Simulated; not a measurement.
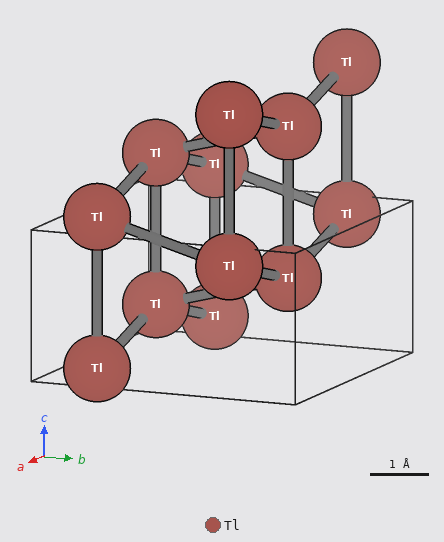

*The input geometry (ball-and-stick view of the cell 2 times as large as that of the calculation, set on its symmetry axes, repeated 1 × 1 × 2, seen at an oblique angle). An atom can appear more than once, as a periodic image.*

Near neighbours in the periodic cell (some may lie outside the picture): Tl has 6 Tl at 2.62 to 2.71 Å.

**Run report: Tl, geometry relaxation**

- system: Tl (2 atoms in the cell)
- method: DFT, PBE, plane waves, PAW, no spin polarisation

## The input
```yaml
crystal:
  lattice:
    - [-2.5308179444, 2.5308179444, 1.3531889442]
    - [2.5308179444, -2.5308179444, 1.3531889442]
    - [2.5308179444, 2.5308179444, -1.3531889442]
  atoms:
    - { symbol: Tl, position: [-0.375, -0.125, -0.25] }
    - { symbol: Tl, position: [0.375, 0.125, 0.25] }
kpoints:
  mp_grid: { grid: [13, 13, 13] }
scf:
  occupations: { method: fermi_dirac, width: 0.08 }
  lower_state_search: light
hamiltonian:
  xc: pbe
  pseudopotentials: { kind: paw }
output:
  forces: true
  stress: true
relax:
  f_tol: 0.005
  max_steps: 30
  cell: { stress_tol: 0.49, fix: [volume] }
```

Hardware: 1 thread of Arm Neoverse V1, 24 GiB of memory available, shared host.

Run as:
```bash
dft run input.yaml --threads 1 --pin off --max-ram 2048MiB --backend cpu --events-out ev --progress --plain --runs-dir out
```

## Output
```
Engine: dft, aarch64-unknown-linux-gnu
Pseudopotentials: kind: paw
Pseudopotential: Tl, paw, valence charge 13, recommended cutoff 420 eV (normal), Tl.paw
Functional definition: PBE
  parameter kappa = 0.804
  parameter beta = 0.06672455060314922
  exchange = pbe_x(kappa = kappa, mu = beta*pi^2/3)
  correlation = pbe_c(beta = beta)
Crystal: 2 atoms, lattice volume = 34.669 Å³
Basis set: ecut = 420 eV, 673 PW (Γ), exchange–correlation on 54×54×54 points (8 copies of the dense FFT grid, shifted against one another)
Bands: 17, of which v1, the nominal top of the filled ones, is band 13 counted from 1 (12 counted from 0)
Symmetry: 16 space group operations
Space group: I41/amd (ITA 141), of the structure as read, at distance tolerance 3.3e-5 Å
k-points: 196 of 2197
Non-local potential: Tl, projectors of the file, l = 0: 2, l = 1: 2, l = 2: 2, l = 3: 1
PAW form: soft (Blöchl's): semilocal exchange-correlation on the pseudo side does not see the compensation charge
PAW one-centre angular grid: Tl, 590 points (default); XC on 64 Gauss nodes
Initial density: superposition of atomic densities (neutral atoms: chi_scale 0, normalization atom), corrected by the library's trained network
Initial wavefunctions: pseudopotential atomic-orbital guess
Functional: x = pbe(κ = 0.804, μ = 0.2195149727645171), c = pbe(β = 0.06672455060314922)
SCF iter   1: F=—  HF=-22883.648769 eV  |F-HF|=—  |Δ(HF+E_count)|=         —  Δρ=4.51e-3  dr2=3.30e-3  ethr=1.77e-3  ⟨swp⟩=5.9  Hψ=17330  notcnv=0
preconditioner: auto → none  [metal: Δε(μ)=0.008 eV  Ē_g=17.329 eV  σ=0.080 eV  W_gap=0.02  n_scr=8 (ndim 8)  ℏωp=32.2 eV  f_vac=0.000  D(μ)=0.78/eV (n_scr^D=4)  sad-step TF]
SCF iter   2: F=—  HF=-22883.649381 eV  |F-HF|=—  |Δ(HF+E_count)|=   6.12e-4  Δρ=2.53e-3  dr2=1.02e-3  ethr=1.27e-5  ⟨swp⟩=2.4  Hψ=6976  notcnv=0
SCF iter   3: F=—  HF=-22883.648985 eV  |F-HF|=—  |Δ(HF+E_count)|=   3.96e-4  Δρ=1.20e-4  dr2=2.16e-6  ethr=3.91e-6  ⟨swp⟩=2.5  Hψ=5842  notcnv=0
SCF iter   4: F=—  HF=-22883.648994 eV  |F-HF|=—  |Δ(HF+E_count)|=   9.68e-6  Δρ=3.70e-5  dr2=3.27e-7  ethr=8.29e-9  ⟨swp⟩=2.1  Hψ=5916  notcnv=0
iter 5 did not close the SCF: its close was put off for the readings that it lacked (scf_convergence_deferred on its scf_iter line)
SCF iter   5: F=-22883.648994 eV  HF=-22883.648994 eV  |F-HF|=1.77e-8  |Δ(HF+E_count)|=   8.30e-8  Δρ=1.26e-5  dr2=3.44e-8  ethr=1.26e-9  ⟨swp⟩=2.0  Hψ=5877  notcnv=0
SCF iter   6: F=-22883.648994 eV  HF=-22883.648994 eV  |F-HF|=9.46e-11  |Δ(HF+E_count)|=   7.85e-9  Δρ=2.31e-6  dr2=8.04e-10  ethr=1.32e-10  ⟨swp⟩=2.7  Hψ=10794  notcnv=0
SCF 1 converged in 6 iterations: F = -22883.648994 eV  dr2 = 8.04e-10
  greatest PAW one-centre occupation: 0.961 electrons in one spin orbital (limit 2), on the Tl atom at site 1 (counted from 0), in its partial waves of l = 2
relax step   1: F+E_penalty+E_count = -22883.64899427 eV  Δ(F+E_penalty+E_count) = +0.000e0 eV  max|allowed force component| = 0.000e0 eV/Å  Δτ_max = 0.0000 Å  P = +90.272 GPa  Ω = 34.669 Å³  fix = [volume]  reactions: volume +90.272 GPa  (6 SCF iters, dr2 threshold 1.00e-7 eV, accepted)
Initial density: handed on by an earlier stage of this run
Initial wavefunctions: pseudopotential atomic-orbital guess (no wavefunctions were taken with the density)
iter 1 solved again at ethr=1.81e-8 eV; its pass at ethr=3.10e-3 eV (dr2=4.71e-6 eV) is discarded
SCF iter   1: F=—  HF=-22883.648993 eV  |F-HF|=—  |Δ(HF+E_count)|=         —  Δρ=2.38e-6  dr2=9.55e-10  ethr=1.81e-8  ⟨swp⟩=3.7  Hψ=27723  notcnv=0
preconditioner: auto → none  [metal: Δε(μ)=0.006 eV  Ē_g=17.311 eV  σ=0.080 eV  W_gap=0.02  n_scr=8 (ndim 8)  ℏωp=32.2 eV  f_vac=0.000  D(μ)=0.78/eV (n_scr^D=4)]
SCF iter   2: F=—  HF=-22883.648994 eV  |F-HF|=—  |Δ(HF+E_count)|=   8.14e-7  Δρ=1.21e-6  dr2=2.17e-10  ethr=3.67e-12  ⟨swp⟩=5.0  Hψ=13766  notcnv=0
SCF iter   3: F=-22883.648994 eV  HF=-22883.648994 eV  |F-HF|=7.28e-12  |Δ(HF+E_count)|=  3.64e-11  Δρ=4.29e-7  dr2=2.65e-11  ethr=1.00e-12  ⟨swp⟩=1.0  Hψ=10054  notcnv=0
SCF 2 converged in 3 iterations: F = -22883.648994 eV  dr2 = 2.65e-11
relax step   2: F+E_penalty+E_count = -22883.64899427 eV  Δ(F+E_penalty+E_count) = -2.074e-10 eV  max|allowed force component| = 0.000e0 eV/Å  Δτ_max = 0.0000 Å  P = +90.272 GPa  Ω = 34.669 Å³  fix = [volume]  reactions: volume +90.272 GPa  stress off target by 4.03e-1 GPa on what of the cell is left free  SCF on the basis re-selected at this cell (its energy is not comparable with the rows above)  (3 SCF iters)
```

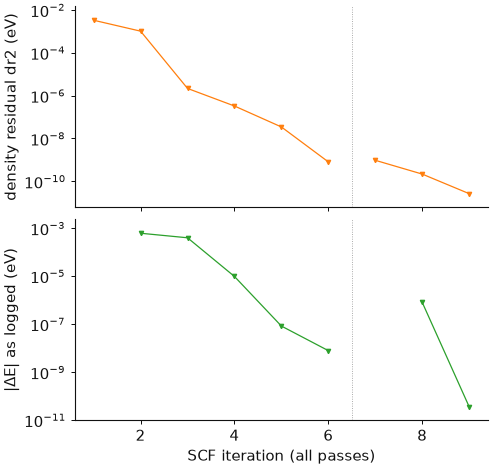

*Convergence of the self-consistent field: density residual dr2 and size of the energy change against the SCF iteration. The dotted lines part the SCF passes of the relaxation: geometry steps, rejected trials and re-solves on a re-selected basis.*

The passes take 6 and 3 iterations.

```
basis re-selected at this cell: Δ(F+E_penalty+E_count) = -2.074e-10 eV, ΔP = -0.000 GPa vs the last step (what re-selecting the basis moved, of the pressure what is left beyond the Pulay correction that the steps carried, after the strain that the cell walked since its last selection, with what the two solves' SCF thresholds leave and, on support functions, any second-order correction that the steps lacked; it is no measure of the basis error at this ecutwfc). This SCF's stress stands 4.03e-1 GPa from its target on what of the cell is left free (relax.cell.stress_tol is 4.90e-1 GPa) and its largest allowed force component is 0.00e0 eV/Å (relax.f_tol is 5.00e-3 eV/Å): within both
SCF converged after 3 iterations
Free energy (F): -22883.648994 eV
Harris-Foulkes:  -22883.648994 eV  (|F-HF|=7.28e-12)
Internal energy: -22883.633114 eV  (E = F + TS)
E sigma→0 (E₀):  -22883.641054 eV
Entropy (-TS):   -0.015880 eV (-7.940 meV/atom)
Fermi energy:    20.106010 eV
--- Per-component energies (eV) ---
  E_band       = 225.606938
  E_kinetic    = 690.487491
  E_local      = -1187.924515  (includes V_loc(G=0)·N_el)
  E_nonlocal   = 636.647871
  E_hartree    = 466.954861
  E_xc         = -470.041313
  E_vxc        = -296.365050  (∫ρ·V_xc dr)
  E_paw        = -20332.308414  (= ΣΔE_a)
  E_vpaw       = -551.148702  (= ΣTr[D̂ρ^β])
  E_aug_tail   = 0.000067  (compensation charges beyond the density's cutoff)
  E_ewald      = -2687.449162
  E_smearing   = -0.015880  (= −TS)
  E_closure    = 0.000000  (closes the sum)
  Σ components = -22883.648994   (vs F -22883.648994, Δ=0.00e0)
--- Forces (eV/Å), atoms counted from 1 ---
  atom   1  Tl     0.00000000     0.00000000     0.00000000
  atom   2  Tl     0.00000000     0.00000000     0.00000000
  max |Σ_I F_I| component: 0.00e0 eV/Å
--- Stress (GPa, compression-positive) ---
       90.473767       0.000000       0.000000
        0.000000      90.473767      -0.000000
        0.000000      -0.000000      89.868897
  P = ⅓ Tr σ = 90.2721 GPa (902.721 kbar)
--- Relaxed structure (1 steps of the walk, 1 accepted, 1 SCFs on fresh bases) ---
  F+E_penalty+E_count = -22883.64899427 eV   max|allowed force component| = 0.000e0 eV/Å   (the final SCF, on the basis selected at the relaxed cell)
  cell:  # Å, volume = 34.6689 Å³
    - [-2.5308179444, 2.5308179444, 1.3531889442]
    - [2.5308179444, -2.5308179444, 1.3531889442]
    - [2.5308179444, 2.5308179444, -1.3531889442]
  atoms:
    - { symbol: Tl, position: [-0.375, -0.125, -0.25] }
    - { symbol: Tl, position: [0.375, 0.125, 0.25] }
```

## Trajectory as extended XYZ (Å, eV, eV/Å), 2 frames, from step=1 to step=2
```
2
Lattice="-2.5308 2.5308 1.3532 2.5308 -2.5308 1.3532 2.5308 2.5308 -1.3532" Properties=species:S:1:pos:R:3:forces:R:3 step=1 energy=-22883.64899 pressure_GPa=90.27
Tl    0.0000   -1.2654   -0.3383    0.0000   0.0000   0.0000
Tl    0.0000    1.2654    0.3383    0.0000   0.0000   0.0000
2
Lattice="-2.5308 2.5308 1.3532 2.5308 -2.5308 1.3532 2.5308 2.5308 -1.3532" Properties=species:S:1:pos:R:3:forces:R:3 step=2 energy=-22883.64899 pressure_GPa=90.27
Tl    0.0000   -1.2654   -0.3383    0.0000   0.0000   0.0000
Tl    0.0000    1.2654    0.3383    0.0000   0.0000   0.0000
```

## Key numbers

| quantity | value |
| --- | --- |
| outcome | converged |
| space group (tolerance 0.01 Å) | I4₁/amd (141) |
| electrons treated | 26 |
| free energy | −22883.6490 eV |
| Fermi energy | 20.106 eV |
| pressure | 90.27 GPa |
| final volume | 34.67 Å³ |
| largest force (length of the vector) at the end | under 0.001 eV/Å |
| final cell | a = 3.826 Å, b = 3.826 Å, c = 3.826 Å, α = 97.18°, β = 97.18°, γ = 138.58° |
| wall time | 12 s |
| peak memory | 0.38 GiB |

## Notes

Settings chosen away from the usual ones: scf.lower_state_search = "light". Spin–orbit coupling is left out, which matters for Tl. The cell is under a pressure of 90 GPa at this level, so it is not at its equilibrium volume.
